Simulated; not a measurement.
**GeH₄O: molecular dynamics (part 1 of 5)**

System: GeH₄O.
Method: RKS r2SCAN-D4/def2-SVP.

It belongs to a series of runs on one base structure; here: dynamics from the highest image of the converged band. Figures and captions count atoms from 1; the log counts them from 0 in places.

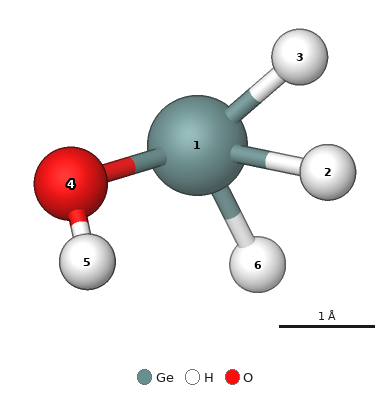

Figure 1. The structure as given in the input (ball-and-stick view, seen at a tilt; atoms are numbered from 1 in the order of the input). Sticks mark near contacts. Bond lengths as drawn: Ge–H 1.54 to 1.76 Å, Ge–O 1.79 Å and H–O 0.97 Å.

Input:
```yaml
crystal:
  periodic: [false, false, false]
  atoms:
    - { symbol: Ge, position_ang: [0.302778, -0.078425, -0.532582] }
    - { symbol: H, position_ang: [0.389972, -0.056591, 1.222375] }
    - { symbol: H, position_ang: [1.453237, 0.194618, 0.482472] }
    - { symbol: O, position_ang: [-0.755519, 1.34409, -0.793221] }
    - { symbol: H, position_ang: [-1.515858, 1.336049, -0.197128] }
    - { symbol: H, position_ang: [-0.49391, -1.346643, -0.164217] }
basis:
  gaussian: { orbitals: def2-SVP }
hamiltonian:
  xc: r2scan
  dispersion: d4
md:
  timestep: 0.5
  n_steps: 200
  ensemble: nve
  temperature: 100.0
  initial_velocities: maxwell_boltzmann
  seed: 4433
```

Run on 1 thread of Arm Neoverse V2, 24 GiB of memory available, shared host.

Run as:
```bash
dft run input.yaml --threads 1 --pin off --max-ram 2048MiB --backend cpu --events-out ev --progress --plain --runs-dir out
```

The program's output:
```
Engine: dft, aarch64-unknown-linux-gnu
Functional definition: r2SCAN
  parameter k0 = 0.174
  parameter k1 = 0.065
  parameter a1 = 4.9479
  exchange = r2scan_x(k0 = k0, k1 = k1, a1 = a1)
  correlation = r2scan_c
726 factors; their error is unknown
mean field evaluation 1: about -58613.6721 eV, gradient 5.1e1 eV
mean field evaluation 2: about -58564.3730 eV, gradient 1.4e2 eV
mean field evaluation 4: about -58617.3588 eV, gradient 1.4e1 eV
mean field evaluation 8: about -58618.1942 eV, gradient 1.9e-1 eV
mean field evaluation 16: about -58618.1530 eV, gradient 2.5e-5 eV
mean field -58618.15295272 eV, -2154.1773882014 hartree, gradient 2.5e-5 eV, S^2 0.000000; 0 other end points of the search recorded, 0 dependent functions left out
the calculation of the forces begins
reference -58618.15296093 eV, -2154.1773885030 hartree; 22, 22 occupied and 44, 44 virtual orbitals, 726 factors
md step     0: t =     0.00 fs  T =   100.0 K  F+E_penalty+E_count = -58618.16855343 eV  E_kin = 0.051704 eV  conserved = -58618.11684943 eV  (27 SCF iters)
these checks for a lower state are left out or cut short: starts, cluster_reference, orbital_swaps, neighbouring_geometries, increment
726 factors; their error is unknown
mean field -58618.15269897 eV, -2154.1773788764 hartree, gradient 2.7e-5 eV, S^2 0.000000; 0 other end points of the search recorded, 0 dependent functions left out
the calculation of the forces begins
reference -58618.15270718 eV, -2154.1773791780 hartree; 22, 22 occupied and 44, 44 virtual orbitals, 726 factors
md step     1: t =     0.50 fs  T =    99.5 K  F+E_penalty+E_count = -58618.16827388 eV  E_kin = 0.051428 eV  conserved = -58618.11684571 eV  (31 SCF iters)
[... from here on the SCF iterations and repeated set-up lines of each step are left out, up to the last step ...]
md step     2: t =     1.00 fs  T =    97.7 K  F+E_penalty+E_count = -58618.16736289 eV  E_kin = 0.050526 eV  conserved = -58618.11683667 eV  (31 SCF iters)
md step     3: t =     1.50 fs  T =    95.0 K  F+E_penalty+E_count = -58618.16595972 eV  E_kin = 0.049135 eV  conserved = -58618.11682498 eV  (30 SCF iters)
md step     4: t =     2.00 fs  T =    91.7 K  F+E_penalty+E_count = -58618.16424676 eV  E_kin = 0.047433 eV  conserved = -58618.11681347 eV  (31 SCF iters)
md step     5: t =     2.50 fs  T =    88.2 K  F+E_penalty+E_count = -58618.16240346 eV  E_kin = 0.045599 eV  conserved = -58618.11680428 eV  (30 SCF iters)
md step     6: t =     3.00 fs  T =    84.7 K  F+E_penalty+E_count = -58618.16057286 eV  E_kin = 0.043775 eV  conserved = -58618.11679833 eV  (30 SCF iters)
md step     7: t =     3.50 fs  T =    81.3 K  F+E_penalty+E_count = -58618.15885101 eV  E_kin = 0.042056 eV  conserved = -58618.11679461 eV  (31 SCF iters)
md step     8: t =     4.00 fs  T =    78.3 K  F+E_penalty+E_count = -58618.15729982 eV  E_kin = 0.040508 eV  conserved = -58618.11679172 eV  (30 SCF iters)
md step     9: t =     4.50 fs  T =    75.8 K  F+E_penalty+E_count = -58618.15596781 eV  E_kin = 0.039179 eV  conserved = -58618.11678873 eV  (31 SCF iters)
md step    10: t =     5.00 fs  T =    73.7 K  F+E_penalty+E_count = -58618.15490469 eV  E_kin = 0.038119 eV  conserved = -58618.11678567 eV  (29 SCF iters)
md step    11: t =     5.50 fs  T =    72.3 K  F+E_penalty+E_count = -58618.15416100 eV  E_kin = 0.037378 eV  conserved = -58618.11678340 eV  (29 SCF iters)
md step    12: t =     6.00 fs  T =    71.5 K  F+E_penalty+E_count = -58618.15377483 eV  E_kin = 0.036992 eV  conserved = -58618.11678301 eV  (29 SCF iters)
md step    13: t =     6.50 fs  T =    71.5 K  F+E_penalty+E_count = -58618.15375604 eV  E_kin = 0.036971 eV  conserved = -58618.11678476 eV  (29 SCF iters)
md step    14: t =     7.00 fs  T =    72.1 K  F+E_penalty+E_count = -58618.15408115 eV  E_kin = 0.037293 eV  conserved = -58618.11678785 eV  (29 SCF iters)
md step    15: t =     7.50 fs  T =    73.3 K  F+E_penalty+E_count = -58618.15470646 eV  E_kin = 0.037917 eV  conserved = -58618.11678995 eV  (29 SCF iters)
md step    16: t =     8.00 fs  T =    75.1 K  F+E_penalty+E_count = -58618.15560171 eV  E_kin = 0.038813 eV  conserved = -58618.11678891 eV  (29 SCF iters)
md step    17: t =     8.50 fs  T =    77.4 K  F+E_penalty+E_count = -58618.15679084 eV  E_kin = 0.040009 eV  conserved = -58618.11678200 eV  (29 SCF iters)
md step    18: t =     9.00 fs  T =    80.5 K  F+E_penalty+E_count = -58618.15839104 eV  E_kin = 0.041623 eV  conserved = -58618.11676840 eV  (27 SCF iters)
md step    19: t =     9.50 fs  T =    84.9 K  F+E_penalty+E_count = -58618.16062844 eV  E_kin = 0.043880 eV  conserved = -58618.11674842 eV  (29 SCF iters)
md step    20: t =    10.00 fs  T =    91.1 K  F+E_penalty+E_count = -58618.16382832 eV  E_kin = 0.047104 eV  conserved = -58618.11672452 eV  (29 SCF iters)
md step    21: t =    10.50 fs  T =   100.0 K  F+E_penalty+E_count = -58618.16837880 eV  E_kin = 0.051679 eV  conserved = -58618.11669955 eV  (29 SCF iters)
md step    22: t =    11.00 fs  T =   112.2 K  F+E_penalty+E_count = -58618.17468724 eV  E_kin = 0.058012 eV  conserved = -58618.11667563 eV  (29 SCF iters)
md step    23: t =    11.50 fs  T =   128.6 K  F+E_penalty+E_count = -58618.18314816 eV  E_kin = 0.066495 eV  conserved = -58618.11665313 eV  (29 SCF iters)
md step    24: t =    12.00 fs  T =   149.9 K  F+E_penalty+E_count = -58618.19413753 eV  E_kin = 0.077507 eV  conserved = -58618.11663072 eV  (29 SCF iters)
md step    25: t =    12.50 fs  T =   176.8 K  F+E_penalty+E_count = -58618.20803431 eV  E_kin = 0.091428 eV  conserved = -58618.11660608 eV  (29 SCF iters)
md step    26: t =    13.00 fs  T =   210.2 K  F+E_penalty+E_count = -58618.22525713 eV  E_kin = 0.108680 eV  conserved = -58618.11657733 eV  (29 SCF iters)
md step    27: t =    13.50 fs  T =   251.0 K  F+E_penalty+E_count = -58618.24629723 eV  E_kin = 0.129754 eV  conserved = -58618.11654309 eV  (29 SCF iters)
md step    28: t =    14.00 fs  T =   300.2 K  F+E_penalty+E_count = -58618.27173671 eV  E_kin = 0.155233 eV  conserved = -58618.11650395 eV  (29 SCF iters)
md step    29: t =    14.50 fs  T =   359.3 K  F+E_penalty+E_count = -58618.30224425 eV  E_kin = 0.185783 eV  conserved = -58618.11646112 eV  (28 SCF iters)
md step    30: t =    15.00 fs  T =   429.6 K  F+E_penalty+E_count = -58618.33855742 eV  E_kin = 0.222141 eV  conserved = -58618.11641633 eV  (29 SCF iters)
md step    31: t =    15.50 fs  T =   512.7 K  F+E_penalty+E_count = -58618.38145913 eV  E_kin = 0.265088 eV  conserved = -58618.11637120 eV  (26 SCF iters)
md step    32: t =    16.00 fs  T =   610.1 K  F+E_penalty+E_count = -58618.43175602 eV  E_kin = 0.315429 eV  conserved = -58618.11632717 eV  (27 SCF iters)
md step    33: t =    16.50 fs  T =   723.3 K  F+E_penalty+E_count = -58618.49025956 eV  E_kin = 0.373973 eV  conserved = -58618.11628671 eV  (25 SCF iters)
md step    34: t =    17.00 fs  T =   853.9 K  F+E_penalty+E_count = -58618.55775825 eV  E_kin = 0.441505 eV  conserved = -58618.11625336 eV  (25 SCF iters)
md step    35: t =    17.50 fs  T =  1003.3 K  F+E_penalty+E_count = -58618.63496931 eV  E_kin = 0.518736 eV  conserved = -58618.11623351 eV  (25 SCF iters, 3 dispersion substeps)
md step    36: t =    18.00 fs  T =  1172.5 K  F+E_penalty+E_count = -58618.72245059 eV  E_kin = 0.606214 eV  conserved = -58618.11623663 eV  (25 SCF iters, 3 dispersion substeps)
md step    37: t =    18.50 fs  T =  1362.0 K  F+E_penalty+E_count = -58618.82046821 eV  E_kin = 0.704194 eV  conserved = -58618.11627464 eV  (25 SCF iters, 3 dispersion substeps)
md step    38: t =    19.00 fs  T =  1571.4 K  F+E_penalty+E_count = -58618.92882848 eV  E_kin = 0.812468 eV  conserved = -58618.11636008 eV  (27 SCF iters, 3 dispersion substeps)
md step    39: t =    19.50 fs  T =  1799.1 K  F+E_penalty+E_count = -58619.04670185 eV  E_kin = 0.930199 eV  conserved = -58618.11650300 eV  (25 SCF iters, 3 dispersion substeps)
md step    40: t =    20.00 fs  T =  2042.0 K  F+E_penalty+E_count = -58619.17248145 eV  E_kin = 1.055773 eV  conserved = -58618.11670807 eV  (25 SCF iters, 3 dispersion substeps)
md step    41: t =    20.50 fs  T =  2295.3 K  F+E_penalty+E_count = -58619.30371906 eV  E_kin = 1.186746 eV  conserved = -58618.11697284 eV  (25 SCF iters, 3 dispersion substeps)
md step    42: t =    21.00 fs  T =  2552.8 K  F+E_penalty+E_count = -58619.43716804 eV  E_kin = 1.319883 eV  conserved = -58618.11728483 eV  (25 SCF iters, 3 dispersion substeps)
md step    43: t =    21.50 fs  T =  2807.0 K  F+E_penalty+E_count = -58619.56895655 eV  E_kin = 1.451333 eV  conserved = -58618.11762310 eV  (25 SCF iters, 3 dispersion substeps)
md step    44: t =    22.00 fs  T =  3049.9 K  F+E_penalty+E_count = -58619.69488361 eV  E_kin = 1.576922 eV  conserved = -58618.11796204 eV  (25 SCF iters, 3 dispersion substeps)
md step    45: t =    22.50 fs  T =  3273.5 K  F+E_penalty+E_count = -58619.81078871 eV  E_kin = 1.692516 eV  conserved = -58618.11827274 eV  (25 SCF iters, 3 dispersion substeps)
md step    46: t =    23.00 fs  T =  3470.6 K  F+E_penalty+E_count = -58619.91294531 eV  E_kin = 1.794417 eV  conserved = -58618.11852844 eV  (25 SCF iters, 3 dispersion substeps)
md step    47: t =    23.50 fs  T =  3635.5 K  F+E_penalty+E_count = -58619.99842977 eV  E_kin = 1.879720 eV  conserved = -58618.11870938 eV  (24 SCF iters, 3 dispersion substeps)
md step    48: t =    24.00 fs  T =  3764.8 K  F+E_penalty+E_count = -58620.06538513 eV  E_kin = 1.946573 eV  conserved = -58618.11881198 eV  (24 SCF iters, 3 dispersion substeps)
md step    49: t =    24.50 fs  T =  3857.1 K  F+E_penalty+E_count = -58620.11308953 eV  E_kin = 1.994252 eV  conserved = -58618.11883774 eV  (24 SCF iters, 3 dispersion substeps)
md step    50: t =    25.00 fs  T =  3912.8 K  F+E_penalty+E_count = -58620.14188557 eV  E_kin = 2.023082 eV  conserved = -58618.11880326 eV  (25 SCF iters, 3 dispersion substeps)
md step    51: t =    25.50 fs  T =  3934.3 K  F+E_penalty+E_count = -58620.15293018 eV  E_kin = 2.034196 eV  conserved = -58618.11873415 eV  (25 SCF iters, 3 dispersion substeps)
md step    52: t =    26.00 fs  T =  3924.6 K  F+E_penalty+E_count = -58620.14781962 eV  E_kin = 2.029164 eV  conserved = -58618.11865563 eV  (25 SCF iters, 3 dispersion substeps)
md step    53: t =    26.50 fs  T =  3886.8 K  F+E_penalty+E_count = -58620.12821776 eV  E_kin = 2.009633 eV  conserved = -58618.11858466 eV  (24 SCF iters, 3 dispersion substeps)
md step    54: t =    27.00 fs  T =  3823.8 K  F+E_penalty+E_count = -58620.09557695 eV  E_kin = 1.977045 eV  conserved = -58618.11853235 eV  (25 SCF iters, 3 dispersion substeps)
md step    55: t =    27.50 fs  T =  3737.6 K  F+E_penalty+E_count = -58620.05098884 eV  E_kin = 1.932491 eV  conserved = -58618.11849744 eV  (25 SCF iters, 3 dispersion substeps)
md step    56: t =    28.00 fs  T =  3629.8 K  F+E_penalty+E_count = -58619.99520424 eV  E_kin = 1.876732 eV  conserved = -58618.11847205 eV  (25 SCF iters, 3 dispersion substeps)
md step    57: t =    28.50 fs  T =  3501.3 K  F+E_penalty+E_count = -58619.92876031 eV  E_kin = 1.810315 eV  conserved = -58618.11844493 eV  (25 SCF iters, 3 dispersion substeps)
md step    58: t =    29.00 fs  T =  3353.2 K  F+E_penalty+E_count = -58619.85216628 eV  E_kin = 1.733762 eV  conserved = -58618.11840449 eV  (25 SCF iters, 3 dispersion substeps)
md step    59: t =    29.50 fs  T =  3186.9 K  F+E_penalty+E_count = -58619.76609165 eV  E_kin = 1.647748 eV  conserved = -58618.11834368 eV  (25 SCF iters, 3 dispersion substeps)
md step    60: t =    30.00 fs  T =  3004.1 K  F+E_penalty+E_count = -58619.67149159 eV  E_kin = 1.553231 eV  conserved = -58618.11826094 eV  (26 SCF iters, 3 dispersion substeps)
md step    61: t =    30.50 fs  T =  2807.3 K  F+E_penalty+E_count = -58619.56965620 eV  E_kin = 1.451500 eV  conserved = -58618.11815637 eV  (25 SCF iters, 3 dispersion substeps)
md step    62: t =    31.00 fs  T =  2599.8 K  F+E_penalty+E_count = -58619.46222328 eV  E_kin = 1.344193 eV  conserved = -58618.11803062 eV  (27 SCF iters, 3 dispersion substeps)
md step    63: t =    31.50 fs  T =  2385.3 K  F+E_penalty+E_count = -58619.35117091 eV  E_kin = 1.233285 eV  conserved = -58618.11788556 eV  (27 SCF iters, 3 dispersion substeps)
md step    64: t =    32.00 fs  T =  2168.2 K  F+E_penalty+E_count = -58619.23878366 eV  E_kin = 1.121059 eV  conserved = -58618.11772469 eV  (27 SCF iters, 3 dispersion substeps)
md step    65: t =    32.50 fs  T =  1953.5 K  F+E_penalty+E_count = -58619.12759640 eV  E_kin = 1.010044 eV  conserved = -58618.11755216 eV  (27 SCF iters, 3 dispersion substeps)
md step    66: t =    33.00 fs  T =  1746.4 K  F+E_penalty+E_count = -58619.02034508 eV  E_kin = 0.902978 eV  conserved = -58618.11736663 eV  (27 SCF iters, 3 dispersion substeps)
md step    67: t =    33.50 fs  T =  1552.7 K  F+E_penalty+E_count = -58618.91996165 eV  E_kin = 0.802792 eV  conserved = -58618.11716953 eV  (27 SCF iters, 3 dispersion substeps)
md step    68: t =    34.00 fs  T =  1378.2 K  F+E_penalty+E_count = -58618.82955265 eV  E_kin = 0.712586 eV  conserved = -58618.11696619 eV  (27 SCF iters, 3 dispersion substeps)
md step    69: t =    34.50 fs  T =  1229.3 K  F+E_penalty+E_count = -58618.75233955 eV  E_kin = 0.635578 eV  conserved = -58618.11676120 eV  (27 SCF iters, 3 dispersion substeps)
md step    70: t =    35.00 fs  T =  1112.1 K  F+E_penalty+E_count = -58618.69158186 eV  E_kin = 0.575020 eV  conserved = -58618.11656193 eV  (27 SCF iters, 3 dispersion substeps)
md step    71: t =    35.50 fs  T =  1033.0 K  F+E_penalty+E_count = -58618.65046950 eV  E_kin = 0.534094 eV  conserved = -58618.11637579 eV  (27 SCF iters, 3 dispersion substeps)
md step    72: t =    36.00 fs  T =   997.5 K  F+E_penalty+E_count = -58618.63198703 eV  E_kin = 0.515771 eV  conserved = -58618.11621647 eV  (27 SCF iters, 3 dispersion substeps)
md step    73: t =    36.50 fs  T =  1010.7 K  F+E_penalty+E_count = -58618.63869919 eV  E_kin = 0.522598 eV  conserved = -58618.11610149 eV  (27 SCF iters, 3 dispersion substeps)
md step    74: t =    37.00 fs  T =  1076.1 K  F+E_penalty+E_count = -58618.67244630 eV  E_kin = 0.556392 eV  conserved = -58618.11605431 eV  (27 SCF iters, 3 dispersion substeps)
md step    75: t =    37.50 fs  T =  1195.0 K  F+E_penalty+E_count = -58618.73395517 eV  E_kin = 0.617854 eV  conserved = -58618.11610111 eV  (27 SCF iters, 3 dispersion substeps)
md step    76: t =    38.00 fs  T =  1365.8 K  F+E_penalty+E_count = -58618.82242846 eV  E_kin = 0.706167 eV  conserved = -58618.11626142 eV  (25 SCF iters, 3 dispersion substeps)
md step    77: t =    38.50 fs  T =  1583.4 K  F+E_penalty+E_count = -58618.93523311 eV  E_kin = 0.818692 eV  conserved = -58618.11654105 eV  (25 SCF iters, 3 dispersion substeps)
md step    78: t =    39.00 fs  T =  1839.1 K  F+E_penalty+E_count = -58619.06781858 eV  E_kin = 0.950895 eV  conserved = -58618.11692378 eV  (25 SCF iters, 3 dispersion substeps)
md step    79: t =    39.50 fs  T =  2120.9 K  F+E_penalty+E_count = -58619.21397013 eV  E_kin = 1.096597 eV  conserved = -58618.11737316 eV  (25 SCF iters, 3 dispersion substeps)
md step    80: t =    40.00 fs  T =  2414.7 K  F+E_penalty+E_count = -58619.36636389 eV  E_kin = 1.248517 eV  conserved = -58618.11784708 eV  (26 SCF iters, 3 dispersion substeps)
md step    81: t =    40.50 fs  T =  2705.7 K  F+E_penalty+E_count = -58619.51724013 eV  E_kin = 1.398931 eV  conserved = -58618.11830953 eV  (24 SCF iters, 3 dispersion substeps)
md step    82: t =    41.00 fs  T =  2979.0 K  F+E_penalty+E_count = -58619.65901715 eV  E_kin = 1.540285 eV  conserved = -58618.11873256 eV  (25 SCF iters, 3 dispersion substeps)
md step    83: t =    41.50 fs  T =  3221.6 K  F+E_penalty+E_count = -58619.78478834 eV  E_kin = 1.665697 eV  conserved = -58618.11909183 eV  (25 SCF iters, 3 dispersion substeps)
md step    84: t =    42.00 fs  T =  3422.1 K  F+E_penalty+E_count = -58619.88872801 eV  E_kin = 1.769359 eV  conserved = -58618.11936950 eV  (25 SCF iters, 3 dispersion substeps)
md step    85: t =    42.50 fs  T =  3572.0 K  F+E_penalty+E_count = -58619.96642246 eV  E_kin = 1.846882 eV  conserved = -58618.11954059 eV  (25 SCF iters, 3 dispersion substeps)
md step    86: t =    43.00 fs  T =  3666.3 K  F+E_penalty+E_count = -58620.01520133 eV  E_kin = 1.895608 eV  conserved = -58618.11959332 eV  (25 SCF iters, 3 dispersion substeps)
md step    87: t =    43.50 fs  T =  3703.4 K  F+E_penalty+E_count = -58620.03431593 eV  E_kin = 1.914791 eV  conserved = -58618.11952477 eV  (25 SCF iters, 3 dispersion substeps)
md step    88: t =    44.00 fs  T =  3685.6 K  F+E_penalty+E_count = -58620.02493029 eV  E_kin = 1.905583 eV  conserved = -58618.11934766 eV  (25 SCF iters, 3 dispersion substeps)
md step    89: t =    44.50 fs  T =  3618.3 K  F+E_penalty+E_count = -58619.98989993 eV  E_kin = 1.870812 eV  conserved = -58618.11908835 eV  (25 SCF iters, 3 dispersion substeps)
md step    90: t =    45.00 fs  T =  3509.5 K  F+E_penalty+E_count = -58619.93335673 eV  E_kin = 1.814575 eV  conserved = -58618.11878139 eV  (25 SCF iters, 3 dispersion substeps)
md step    91: t =    45.50 fs  T =  3368.6 K  F+E_penalty+E_count = -58619.86017818 eV  E_kin = 1.741719 eV  conserved = -58618.11845876 eV  (25 SCF iters, 3 dispersion substeps)
md step    92: t =    46.00 fs  T =  3205.4 K  F+E_penalty+E_count = -58619.77546184 eV  E_kin = 1.657310 eV  conserved = -58618.11815176 eV  (25 SCF iters, 3 dispersion substeps)
md step    93: t =    46.50 fs  T =  3029.1 K  F+E_penalty+E_count = -58619.68406806 eV  E_kin = 1.566190 eV  conserved = -58618.11787776 eV  (25 SCF iters, 3 dispersion substeps)
md step    94: t =    47.00 fs  T =  2848.3 K  F+E_penalty+E_count = -58619.59031213 eV  E_kin = 1.472661 eV  conserved = -58618.11765077 eV  (25 SCF iters, 3 dispersion substeps)
md step    95: t =    47.50 fs  T =  2669.6 K  F+E_penalty+E_count = -58619.49776303 eV  E_kin = 1.380287 eV  conserved = -58618.11747608 eV  (25 SCF iters, 3 dispersion substeps)
md step    96: t =    48.00 fs  T =  2498.4 K  F+E_penalty+E_count = -58619.40914872 eV  E_kin = 1.291793 eV  conserved = -58618.11735583 eV  (25 SCF iters, 3 dispersion substeps)
md step    97: t =    48.50 fs  T =  2338.4 K  F+E_penalty+E_count = -58619.32631902 eV  E_kin = 1.209029 eV  conserved = -58618.11728998 eV  (25 SCF iters, 3 dispersion substeps)
md step    98: t =    49.00 fs  T =  2191.3 K  F+E_penalty+E_count = -58619.25024292 eV  E_kin = 1.132966 eV  conserved = -58618.11727723 eV  (25 SCF iters, 3 dispersion substeps)
md step    99: t =    49.50 fs  T =  2057.3 K  F+E_penalty+E_count = -58619.18103449 eV  E_kin = 1.063721 eV  conserved = -58618.11731328 eV  (25 SCF iters, 3 dispersion substeps)
md step   100: t =    50.00 fs  T =  1935.3 K  F+E_penalty+E_count = -58619.11802002 eV  E_kin = 1.000628 eV  conserved = -58618.11739190 eV  (25 SCF iters, 3 dispersion substeps)
md step   101: t =    50.50 fs  T =  1822.6 K  F+E_penalty+E_count = -58619.05984547 eV  E_kin = 0.942343 eV  conserved = -58618.11750286 eV  (27 SCF iters, 3 dispersion substeps)
md step   102: t =    51.00 fs  T =  1715.6 K  F+E_penalty+E_count = -58619.00464232 eV  E_kin = 0.887009 eV  conserved = -58618.11763285 eV  (25 SCF iters, 3 dispersion substeps)
md step   103: t =    51.50 fs  T =  1610.1 K  F+E_penalty+E_count = -58618.95025594 eV  E_kin = 0.832493 eV  conserved = -58618.11776258 eV  (25 SCF iters, 3 dispersion substeps)
md step   104: t =    52.00 fs  T =  1502.2 K  F+E_penalty+E_count = -58618.89455563 eV  E_kin = 0.776688 eV  conserved = -58618.11786800 eV  (25 SCF iters, 3 dispersion substeps)
md step   105: t =    52.50 fs  T =  1388.5 K  F+E_penalty+E_count = -58618.83582178 eV  E_kin = 0.717898 eV  conserved = -58618.11792387 eV  (25 SCF iters, 3 dispersion substeps)
md step   106: t =    53.00 fs  T =  1267.4 K  F+E_penalty+E_count = -58618.77318805 eV  E_kin = 0.655287 eV  conserved = -58618.11790079 eV  (25 SCF iters, 3 dispersion substeps)
md step   107: t =    53.50 fs  T =  1139.9 K  F+E_penalty+E_count = -58618.70712505 eV  E_kin = 0.589358 eV  conserved = -58618.11776743 eV  (25 SCF iters, 3 dispersion substeps)
md step   108: t =    54.00 fs  T =  1010.4 K  F+E_penalty+E_count = -58618.63990879 eV  E_kin = 0.522406 eV  conserved = -58618.11750293 eV  (25 SCF iters, 3 dispersion substeps)
```

The r2SCAN-D4/def2-SVP dynamics run behind this (6 atoms in its input) took 6.7 min of wall time on one thread of Arm Neoverse V2. The machine was shared, and the program was a development build.
